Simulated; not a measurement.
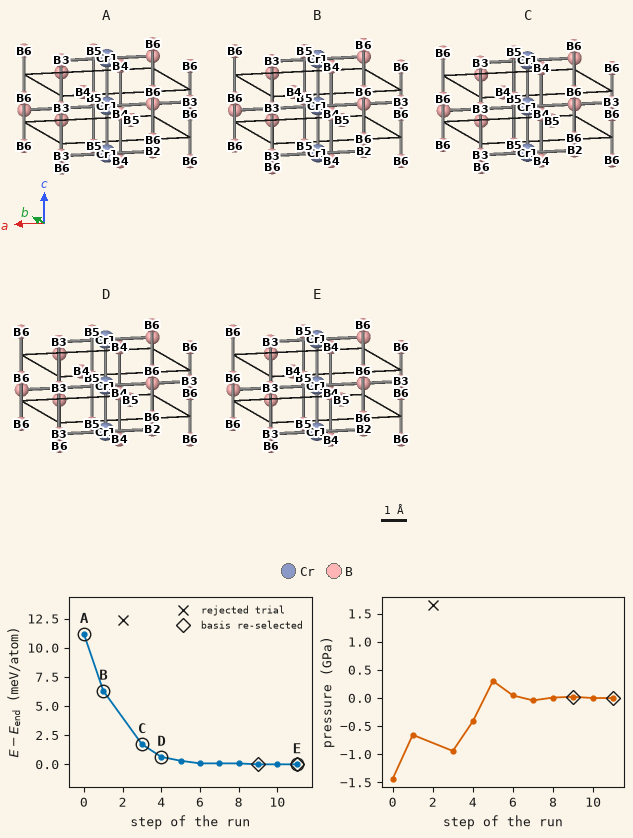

Frames of a relaxation of solid CrB$_{5}$ (a generated structure, set up in P4/mmm), marked on the history of the run. Style: ball-and-stick. Shown: the cell of the calculation, from a free direction.

All numbers below come from DFT PBE, scalar-relativistic, plane waves, PAW.

Input
```yaml
crystal:
  lattice:
    - [5.568982806, 0.0, 0.0]
    - [0.0, 5.568982806, 0.0]
    - [0.0, 0.0, 2.0103758755]
  atoms:
    - { symbol: Cr, position: [0.5, 0.5, 0.5] }
    - { symbol: B, position: [0.143271757, 0.5, 0.5] }
    - { symbol: B, position: [0.856728243, 0.5, 0.5] }
    - { symbol: B, position: [0.5, 0.143271757, 0.5] }
    - { symbol: B, position: [0.5, 0.856728243, 0.5] }
    - { symbol: B, position: [0.0, 0.0, 0.5] }
basis:
  ecutwfc: 420
kpoints:
  mp_grid: { grid: [8, 8, 18] }
hamiltonian:
  xc: pbe
scf:
  occupations: { method: gaussian, width: 0.1 }
output:
  forces: true
  stress: true
  eigenvalues: true
relax:
  adjacent_minimum: "off"
  f_tol: 0.01
  max_steps: 80
  cell: { stress_tol: 0.05 }
```

Launched with:
```bash
dft run input.yaml --threads 1 --pin off --max-ram 2560MiB --backend cpu --events-out ev --progress --plain --runs-dir out
```

Describe the path.

The largest moves relative to the cell, 0.008 Å, are those of B2, B3, B4 and B5. B2 goes along −a. Cr stays in place. Cell: a = b 5.569 → 5.639 Å (+1.3 %), c 2.010 → 1.949 Å (−3.1 %). Volume −0.6 %. Near-neighbour distances that change, for instance: B2–B2 2.010 → 1.949 Å, Cr1–Cr1 2.010 → 1.949 Å, Cr1–B2 1.987 → 2.020 Å. The space group stays P4/mmm (No. 123). After 8 accepted moves (11 points after the start) the energy has fallen by 11.2 meV per atom. The largest force component goes from 0.15 to under 0.0001 eV/Å. The pressure goes from −1.43 to 0.00 GPa. The line search rejected the trial step at point 2 of the run. At 2 points the geometry stayed and the basis and grid were re-selected for the new cell (energy shift of 0.1 meV per atom at most each time). The run took 2.5 min on 1 thread of Arm Neoverse V1, with other jobs on the host, peak memory 0.45 GiB. From step 0 to 1: volume −0.6 %, energy −4.9 meV per atom. From step 1 to 3: B atoms move most (0.02 Å), volume +1.0 %, energy −4.6 meV per atom. From step 3 to 4: volume −0.5 %, energy −1.1 meV per atom. From step 4 to 11: volume −0.5 %, energy −0.6 meV per atom.

| step | E − E(0), meV/atom | largest force component, eV/Å | pressure, GPa | volume, Å³/atom | note |
| --- | --- | --- | --- | --- | --- |
| 0 | 0.00 | 0.1538 | -1.43 | 10.391 |  |
| 1 | -4.87 | 0.1133 | -0.65 | 10.328 |  |
| 2 | 1.21 | 0.2733 | 1.65 | 10.325 | rejected |
| 3 | -9.46 | 0.3454 | -0.94 | 10.434 |  |
| 4 | -10.55 | 0.0218 | -0.41 | 10.378 |  |
| 5 | -10.88 | 0.0530 | 0.30 | 10.294 |  |
| 6 | -11.10 | 0.0136 | 0.05 | 10.326 |  |
| 7 | -11.10 | 0.0034 | -0.04 | 10.329 |  |
| 8 | -11.11 | 0.0002 | 0.01 | 10.326 |  |
| 9 | -11.19 | 0.0001 | 0.02 | 10.326 | same geometry, new basis |
| 10 | -11.18 | 0.0000 | 0.00 | 10.329 |  |
| 11 | -11.19 | 0.0000 | 0.00 | 10.329 | same geometry, new basis |
